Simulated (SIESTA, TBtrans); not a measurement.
# 17 atomic layers of Ge(001), Ge-terminated, between Pd(100) leads (relaxed at zero bias, lead layers held): electron transport, part 2 of 3

Aim: how much does the transmission of 17 atomic layers of Ge(001), Ge-terminated, between Pd(100) leads (relaxed at zero bias, lead layers held) hang on the level of theory, and what does each level cost? The current runs along the third cell vector; the first and last atoms are layers of the leads.

SIESTA 5.4.2 and TBtrans 5.4.2; PBE, numerical atomic orbitals (DZP), PseudoDojo norm-conserving files converted to PSML; other levels are named step by step (the session's first sound run).

So far. Step 2 (Relaxation with the leads held): The path lists 6 of the run's 7 geometries; the energy of the last one is missing from the table. From the first geometry to the last the energy changes by -0.587 eV. Step 3 (One principal layer of the lead): SIESTA lists orbital radii in bohr. The longest on the lead's atoms, 7.50 bohr, is 3.97 Å, so two such orbitals overlap up to 7.94 Å; the nearest atoms of layers two apart are 10.05 Å apart.

In doubt: a PseudoDojo file used here is known to give poor structures and forces, which bears on pressures, cells, forces and phonons.

## Step 4: Self-consistent junction, 0 V, case PBE, DZP, periodic

This step: PBE, numerical atomic orbitals (DZP), PseudoDojo norm-conserving files converted to PSML; periodic run of the junction (SIESTA 5.4.2).

System of this step: 17 atomic layers of Ge(001), Ge-terminated, between Pd(100) leads as built, then relaxed. The cell holds 43 atoms: 26 Pd and 17 Ge. Cell: a = 3.940 Å, b = 3.940 Å, c = 50.961 Å, α = 90.0°, β = 90.0°, γ = 90.0°. Regions: left electrode layer, 8 atoms (8 Pd); scattering region, 27 atoms (10 Pd and 17 Ge); right electrode layer, 8 atoms (8 Pd). The structure's axis is c.

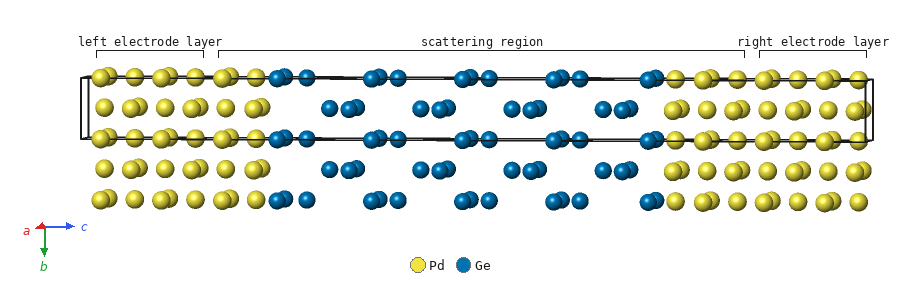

The cell of this step (palladium yellow, germanium blue). 1×2×1 cells are drawn. Some periodic images of atoms are drawn too.

The junction runs as a periodic cell, and its Hamiltonian is saved for the transmission.

File DEV.fdf:

```
SystemLabel DEV
NumberOfAtoms 43
NumberOfSpecies 2
%block ChemicalSpeciesLabel
  1 46 Pd
  2 32 Ge
%endblock ChemicalSpeciesLabel
LatticeConstant 1.0 Ang
%block LatticeVectors
  3.940000 0.000000 0.000000
  0.000000 3.940000 0.000000
  0.000000 0.000000 50.961237
%endblock LatticeVectors
AtomicCoordinatesFormat Ang
%block AtomicCoordinatesAndAtomicSpecies
  0.000000 0.000000 0.985000 1
  1.970000 1.970000 0.985000 1
  1.970000 0.000000 2.955000 1
  0.000000 1.970000 2.955000 1
  0.000000 0.000000 4.925000 1
  1.970000 1.970000 4.925000 1
  1.970000 0.000000 6.895000 1
  0.000000 1.970000 6.895000 1
  0.000000 -0.000000 8.881829 1
  1.970000 1.970000 8.863488 1
  1.970000 0.000000 10.832276 1
  0.000000 1.970000 10.915145 1
  0.000000 -0.000000 12.444053 2
  1.970000 0.000000 14.133366 2
  1.970000 1.970000 15.612464 2
  -0.000000 1.970000 17.114908 2
  0.000000 -0.000000 18.579608 2
  1.970000 0.000000 20.059058 2
  1.970000 1.970000 21.531969 2
  0.000000 1.970000 23.013082 2
  -0.000000 0.000000 24.493968 2
  1.970000 0.000000 25.975061 2
  1.970000 1.970000 27.457620 2
  -0.000000 1.970000 28.932294 2
  0.000000 0.000000 30.413368 2
  1.970000 -0.000000 31.878955 2
  1.970000 1.970000 33.382077 2
  0.000000 1.970000 34.862058 2
  -0.000000 0.000000 36.549122 2
  1.970000 -0.000000 38.078367 1
  0.000000 1.970000 38.158437 1
  0.000000 0.000000 40.111428 1
  1.970000 1.970000 40.129855 1
  1.970000 -0.000000 42.101596 1
  -0.000000 1.970000 42.086547 1
  0.000000 0.000000 44.066237 1
  1.970000 1.970000 44.066237 1
  1.970000 0.000000 46.036237 1
  0.000000 1.970000 46.036237 1
  0.000000 0.000000 48.006237 1
  1.970000 1.970000 48.006237 1
  1.970000 0.000000 49.976237 1
  0.000000 1.970000 49.976237 1
%endblock AtomicCoordinatesAndAtomicSpecies
XC.Functional GGA
XC.Authors PBE
PAO.BasisSize DZP
PAO.EnergyShift 0.01 Ry
PAO.SplitNorm 0.15
Mesh.Cutoff 300 Ry
ElectronicTemperature 300 K
Spin non-polarized
MaxSCFIterations 200
SCF.MustConverge true
SCF.DM.Tolerance 0.0001
SCF.H.Tolerance 0.001 eV
SCF.Mixer.Method Pulay
SCF.Mixer.Weight 0.05
SCF.Mixer.History 10
WriteMullikenPop 1
%block kgrid.MonkhorstPack
  8 0 0 0.0
  0 8 0 0.0
  0 0 2 0.0
%endblock kgrid.MonkhorstPack
%block TS.Elecs
  Left
  Right
%endblock TS.Elecs
%block TS.Elec.Left
  HS ELEC.TSHS
  DM-init bulk
  chemical-potential Left
  semi-inf-direction -A3
  electrode-position 1
  bulk true
  Eta 0.0001 eV
  Out-of-core false
  tbt.Out-of-core false
%endblock TS.Elec.Left
%block TS.Elec.Right
  HS ELEC.TSHS
  DM-init bulk
  chemical-potential Right
  semi-inf-direction +A3
  electrode-position end -1
  bulk true
  Eta 0.0001 eV
  Out-of-core false
  tbt.Out-of-core false
%endblock TS.Elec.Right
%block TS.ChemPots
  Left
  Right
%endblock TS.ChemPots
%block TS.ChemPot.Left
  mu V/2
  contour.eq
    begin
      C-Left
      T-Left
    end
%endblock TS.ChemPot.Left
%block TS.Contour.C-Left
  part circle
  from -110.0 eV + V/2 to -10 kT + V/2
  points 40
  method g-legendre
%endblock TS.Contour.C-Left
%block TS.Contour.T-Left
  part tail
  from prev to inf
  points 10
  method g-fermi
%endblock TS.Contour.T-Left
%block TS.ChemPot.Right
  mu -V/2
  contour.eq
    begin
      C-Right
      T-Right
    end
%endblock TS.ChemPot.Right
%block TS.Contour.C-Right
  part circle
  from -110.0 eV - V/2 to -10 kT - V/2
  points 40
  method g-legendre
%endblock TS.Contour.C-Right
%block TS.Contour.T-Right
  part tail
  from prev to inf
  points 10
  method g-fermi
%endblock TS.Contour.T-Right
TS.Elecs.Neglect.Principal true
TS.Contours.Eq.Pole 2.5 eV
%block TS.Contours.nEq
  neq
%endblock TS.Contours.nEq
%block TS.Contour.nEq.neq
  part line
  from -|V|/2 - 5 kT to |V|/2 + 5 kT
  delta 0.02 eV
  method mid-rule
%endblock TS.Contour.nEq.neq
Diag.ParallelOverK true
SaveElectrostaticPotential true
DM.UseSaveDM true
SolutionMethod diagon
TS.HS.Save true
```

On the command line:

```
$ OMP_NUM_THREADS=1 mpirun -n 4 siesta DEV.fdf > periodic.scf0.out
```

What it wrote:

```text
[set-up: chosen lines alone; mixer, timer, moment and ruler lines and repeats of a warning are left out throughout]
                           *  WELCOME TO SIESTA  *
reinit: Reading from file DEV.fdf
reinit: System Label: DEV
Semicore shell(s) with  8 electrons included in the valence for Pd
Semicore shell(s) with 10 electrons included in the valence for Ge
# WARNING: This information might be incomplete!
siesta: System type = bulk
initatomlists: Number of atoms, orbitals, and projectors:     43   800   774
redata: Spin configuration                          = none
redata: Mesh Cutoff                                 =   300.0000 Ry
redata: Max. number of SCF Iter                     =      200
Total number of electrons:   706.000000
siesta: k-grid: Number of k-points = 77
Attempting to read DM from file... Failed...
InitMesh: MESH = 48 x 48 x 540 = 1244160
InitMesh: Mesh cutoff (required, used) =   300.000   310.320 Ry
[...]
iscf     Eharris(eV)        E_KS(eV)     FreeEng(eV)     dDmax    Ef(eV) dHmax(eV)
   scf:    1  -135529.644356  -136632.720092  -136632.846354  0.963652 -4.747309169.384836
   scf:    2   665049.416040   123105.288392   123105.197940  2.124012 -0.140415**********
   scf:    3  -119167.489900  -136542.441165  -136542.543862  2.098286 -4.221005194.246833
   scf:    4  -137234.411227  -137056.286833  -137056.401214  0.183285 -4.518867 75.392335
   scf:    5  -137039.232040  -137070.234364  -137070.356622  0.100467 -4.541255 65.604272
   scf:    6  -137077.845406  -137089.699622  -137089.823050  0.033204 -4.542137 50.424538
   scf:    7  -137112.844648  -137104.001921  -137104.123521  0.036775 -4.529530 42.822361
   scf:    8  -137128.369977  -137117.795843  -137117.920509  0.041746 -4.516745 29.564961
   scf:    9  -137128.041442  -137124.113786  -137124.240845  0.019291 -4.514465 21.276301
   scf:   10  -137096.724831  -137123.907780  -137124.034670  0.080430 -4.508385 26.898487
   scf:   11  -137129.944625  -137128.797264  -137128.926645  0.027874 -4.535231 13.853291
   scf:   12  -137130.489101  -137129.809009  -137129.939190  0.011048 -4.571603 11.456888
   scf:   13  -137120.735977  -137127.251526  -137127.379947  0.019780 -4.619491 20.370789
   scf:   14  -137132.806812  -137131.614017  -137131.744618  0.022525 -4.631696  4.365097
   scf:   15  -137097.213456  -137121.440634  -137121.572004  0.034370 -4.772598 25.993509
   scf:   16  -137131.218281  -137131.893139  -137132.025767  0.019948 -4.673618  1.009210
   scf:   17  -137120.969657  -137128.395604  -137128.529464  0.018245 -4.739369 15.166120
   scf:   18  -137130.693689  -137131.841905  -137131.974718  0.011523 -4.668804  2.171116
   scf:   19  -137131.944176  -137131.915541  -137132.049292  0.007769 -4.677443  0.642931
   scf:   20  -137131.590010  -137131.825717  -137131.960352  0.005649 -4.687839  2.401123
   scf:   21  -137131.936667  -137131.889454  -137132.023992  0.000602 -4.684403  1.415292
   scf:   22  -137131.934251  -137131.917707  -137132.052093  0.000583 -4.681082  0.591236
   scf:   23  -137131.916896  -137131.922719  -137132.056953  0.000566 -4.675848  0.251238
   scf:   24  -137131.923175  -137131.923623  -137132.057962  0.000567 -4.676017  0.047750
   scf:   25  -137131.923691  -137131.923683  -137132.058042  0.000204 -4.675657  0.022941
   scf:   26  -137131.923506  -137131.923637  -137132.058047  0.000241 -4.675649  0.060234
   scf:   27  -137131.923695  -137131.923697  -137132.058085  0.000244 -4.675316  0.024672
   scf:   28  -137131.923565  -137131.923658  -137132.058116  0.000332 -4.674848  0.035352
   scf:   29  -137131.923620  -137131.923649  -137132.058139  0.000164 -4.674686  0.015846
   scf:   30  -137131.923648  -137131.923651  -137132.058142  0.000125 -4.674472  0.010867
   scf:   31  -137131.923642  -137131.923647  -137132.058144  0.000098 -4.674365  0.006628
   scf:   32  -137131.923637  -137131.923643  -137132.058144  0.000076 -4.674247  0.009363
   scf:   33  -137131.923641  -137131.923642  -137132.058146  0.000067 -4.674187  0.006706
   scf:   34  -137131.923640  -137131.923641  -137132.058146  0.000049 -4.674140  0.005187
   scf:   35  -137131.923625  -137131.923633  -137132.058147  0.000060 -4.674073  0.005699
   scf:   36  -137131.923628  -137131.923631  -137132.058147  0.000036 -4.674047  0.002515
   scf:   37  -137131.923609  -137131.923620  -137132.058147  0.000052 -4.674011  0.001999
   scf:   38  -137131.923614  -137131.923617  -137132.058147  0.000013 -4.673989  0.001310
   scf:   39  -137131.923615  -137131.923616  -137132.058148  0.000013 -4.673981  0.000553
SCF Convergence by DM+H criterion
max |DM_out - DM_in|         :     0.0000128445
max |H_out - H_in|      (eV) :     0.0005529748
SCF cycle converged after 39 iterations
[...]
siesta: E_KS(eV) =          -137131.9236
[...]
Max    0.377595    constrained
[...]
siesta: Final energy (eV):
siesta:  Band Struct. =  -20609.920521
siesta:       Kinetic =   63174.428090
siesta:       Hartree =  347245.670658
siesta:         Edftu =       0.000000
siesta:       Eso     =       0.000000
siesta:    Ext. field =       0.000000
siesta:         Exch. =  -23681.314249
siesta:         Corr. =   -1380.224833
siesta:     Bulk bias =       0.000000
siesta:   Exch.-corr. =  -25061.539082
siesta:  Ion-electron = -759163.688108
siesta:       Ion-ion =  236673.204826
siesta:       Ekinion =       0.000000
siesta: D3 dispersion =       0.000000
siesta:         Total = -137131.923616
siesta:         Fermi =      -4.673981
[...]
WARNING: BASIS_ENTHALPY and BASIS_HARRIS_ENTHALPY files are deprecated. They will be removed in future releases.
[...]
Job completed
Job completed
```

The job ended after 45 min (4 MPI ranks of Intel Xeon Platinum 8175M at 2.50GHz (Skylake/Cascade Lake), shared host; peak memory 2 GiB).

Numbers from this step:

```
free energy  : -137132.0581 eV
Fermi energy : -4.674 eV
orbitals     : 800
lead step    : 0.01172 eV
```

This run is periodic; the leads' self-energies come in only at the next step. Counted from each run's Fermi level, the end layer's on-site energies lie 0.012 eV from those of the bulk electrode, a small step on average. The largest force on an atom between the electrode layers is 0.38 eV/Å.

## Step 5: Transmission at zero bias, case PBE, DZP, periodic

This step: PBE, numerical atomic orbitals (DZP), PseudoDojo norm-conserving files converted to PSML; Hamiltonian of the periodic cell between leads' self-energies (TBtrans 5.4.2).

T(E) comes from the Green function of the saved Hamiltonian with both leads attached, energy by energy.

File TBT.fdf:

```
TS.Voltage 0 eV
TBT.HS DEV.TSHS
%block TBT.k
  14 0 0 0.0
  0 14 0 0.0
  0 0 1 0.0
%endblock TBT.k
%block TBT.Contour.line
  from -1.02 eV to 1.02 eV
  delta 0.04 eV
  method mid-rule
%endblock TBT.Contour.line
TBT.T.Bulk true
TBT.DOS.Gf true
TBT.T.Eig 0
TBT.Elecs.Eta 0.0001 eV
%include DEV.fdf
```

On the command line:

```
$ OMP_NUM_THREADS=1 mpirun -n 4 tbtrans TBT.fdf > periodic.tbt0.out
```

What it wrote:

```text
[set-up: chosen lines alone; mixer, timer, moment and ruler lines and repeats of a warning are left out throughout]
                           *  WELCOME TO TBtrans  *
reinit: Reading from file TBT.fdf
reinit: System Label: DEV
tbt: Number of transport k-points = 100
tbt: Electronic temperature (reference)             =  300.0000 K
tbt: No applied bias
tbt:           >> Electrodes <<
tbt: >> Left
tbt:   Chemical shift                               =    0.000000 eV
tbt:   Electronic temperature                       =  300.000000 K
tbt:   Electrode self-energy imaginary Eta          =  0.1000E-03 eV
tbt: >> Right
tbt:   Chemical shift                               =    0.000000 eV
tbt:   Electronic temperature                       =  300.000000 K
tbt:   Electrode self-energy imaginary Eta          =  0.1000E-03 eV
ts:              >> TBtrans contour <<
 Left principal cell is perfect!
 Right principal cell is perfect!
Region (27): [A]-device
  [ 9 -- 35 ]
  [ 1 -- 8 ]
  [ 9 -- 14 ]
  [ 36 -- 43 ]
  [ 29 -- 35 ]
Region (6): [TRI] device region
tbt: [memory] sum of electrode and sparse: 19.062 MB
tbt: Estimated file size of DEV.TBT.nc: 15.633 MB
[...]
Currents (ensure entire Fermi function window):
Left -> Right, V [V] / I [A]:  0.00000     V /  0.00000     A
Left -> Right, V [V] / P [W]:  0.00000     V /  0.00000     W
```

Elapsed: 16 min, on 4 MPI ranks; peak memory 0.28 GiB.

Numbers from this step:

| Quantity | Value |
| --- | --- |
| transmission at the Fermi level | 0.06920 |
| open channels of the lead | 3.163 |
| conductance | 0.05999 G₀ |
| conductance per area | 2.99e13 S/m² |

One spin. Table of transmission by energy, zero at the Fermi level:

```csv
energy (eV),transmission
-1.000,0.230
-0.800,0.218
-0.640,0.206
-0.600,0.173
-0.400,0.0687
-0.200,0.0511
0.000,0.0692
0.200,0.0804
0.400,0.0312
0.600,0.0718
0.800,0.136
1.000,0.233
```

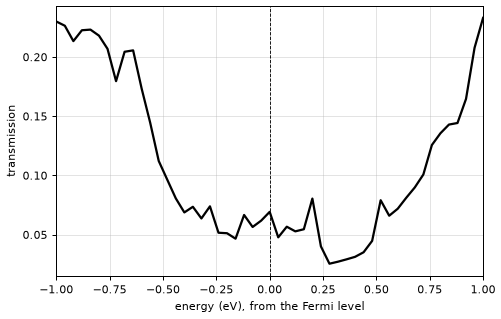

Transmission, plotted against energy.

At the mean Fermi level; k in fractions of b1, b2. Transmission by k, the first 40 of 100 rows:

```csv
k1,k2,weight,t
-0.4286,0,0.0102,0.1359
-0.3571,0,0.0102,0.07255
-0.2857,0,0.0102,0.02637
-0.2143,0,0.0102,0.02413
-0.1429,0,0.0102,0.2584
-0.07143,0,0.0102,0.4015
0,0,0.005102,1.567
0.5,0,0.005102,0.0865
-0.4286,0.07143,0.0102,0.04648
-0.3571,0.07143,0.0102,0.01754
-0.2857,0.07143,0.0102,0.03178
-0.2143,0.07143,0.0102,0.0451
-0.1429,0.07143,0.0102,0.5347
-0.07143,0.07143,0.0102,0.7329
0,0.07143,0.0102,0.3889
0.07143,0.07143,0.0102,0.7329
0.1429,0.07143,0.0102,0.5347
0.2143,0.07143,0.0102,0.0451
0.2857,0.07143,0.0102,0.03178
0.3571,0.07143,0.0102,0.01754
0.4286,0.07143,0.0102,0.04648
0.5,0.07143,0.0102,0.01986
-0.4286,0.1429,0.0102,1.71e-4
-0.3571,0.1429,0.0102,2.74e-5
-0.2857,0.1429,0.0102,7.10e-4
-0.2143,0.1429,0.0102,0.00906
-0.1429,0.1429,0.0102,0.02176
-0.07143,0.1429,0.0102,0.4552
0,0.1429,0.0102,0.2555
0.07143,0.1429,0.0102,0.4552
0.1429,0.1429,0.0102,0.02176
0.2143,0.1429,0.0102,0.00906
0.2857,0.1429,0.0102,7.10e-4
0.3571,0.1429,0.0102,2.74e-5
0.4286,0.1429,0.0102,1.71e-4
0.5,0.1429,0.0102,4.94e-5
-0.4286,0.2143,0.0102,4.54e-7
-0.3571,0.2143,0.0102,6.88e-6
-0.2857,0.2143,0.0102,9.76e-5
-0.2143,0.2143,0.0102,3.20e-4
```

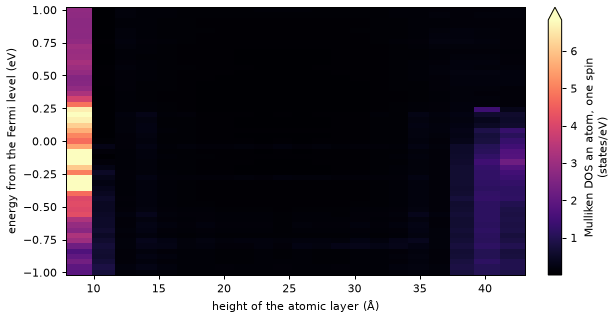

Mulliken DOS an atom, one spin over height of the atomic layer and energy from the Fermi level.

One spin. The open channels of the lead by energy, zero at the Fermi level:

```csv
energy (eV),open channels of the lead
-1.000,4.45
-0.920,4.53
-0.800,4.30
-0.720,4.36
-0.600,4.65
-0.520,4.45
-0.400,4.77
-0.320,4.73
-0.200,4.65
-0.120,4.61
0.000,3.16
0.120,1.98
0.200,1.68
0.320,1.19
0.400,1.23
0.480,1.31
0.600,1.29
0.720,1.33
0.800,1.33
0.880,1.45
1.000,1.45
```

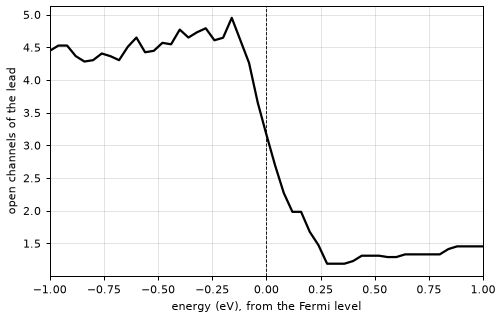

Open channels of the lead against energy.

One spin; device region. Table of density of states, device by energy, zero at the Fermi level; read off at these points:

```csv
energy (eV),"density of states, device (states/eV)"
-1.000,12.1
-0.880,11.9
-0.760,15.8
-0.640,14.5
-0.520,15.8
-0.400,17.5
-0.320,33.1
-0.280,23.1
-0.160,28.8
-0.120,44.4
-0.040,20.0
0.000,15.5
0.040,15.4
0.160,16.2
0.280,11.0
0.400,7.17
0.520,7.79
0.640,7.48
0.760,7.88
0.880,7.06
1.000,7.83
```

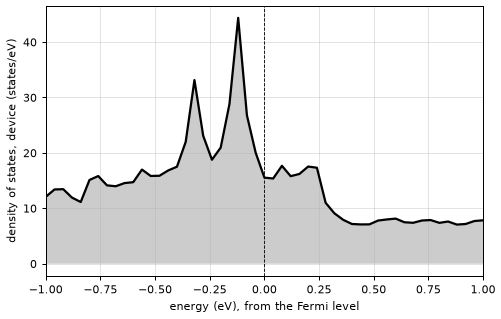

Density of states, device, plotted against energy.

The conductance is 0.0600 G0. That is a thermal mean; T at the Fermi level itself gives 0.0692 G0, and T(E) is not smooth near it. The layers next to the electrodes carry up to 22 times the density of states of their neighbours, as a mean over the energy window, which a clean join to the bulk electrodes would not give, so these densities of states aren't the junction's own. In two junctions of this kind that were run again with their own Hamiltonian in the electrode layers, the excess vanished and the conductance moved by 4 and 5 % (one of them with a smaller broadening too); single k-points can move more. By hand: With G0 = 2e²/h = 77.48 µS, G = 0.0600 × 77.48 µS = 4.65 µS, a resistance of 215 kΩ a cell. Per area that is a resistance of 0.0334 Ω µm².

(Continued in part 3 of 3.)

[Logs are printed without paths, hosts, clocks, repeated set-up lines and the standing remarks that a program may print on its own settings, such as how far it seeks lower states.]

[Hosts, paths, dates, database ids (printed as entryN), source tags and the programs' standing remarks are cut or masked in the printed files.]

[The hand estimate by Mott's formula is printed only where it lies within 25 % of the full integral.]
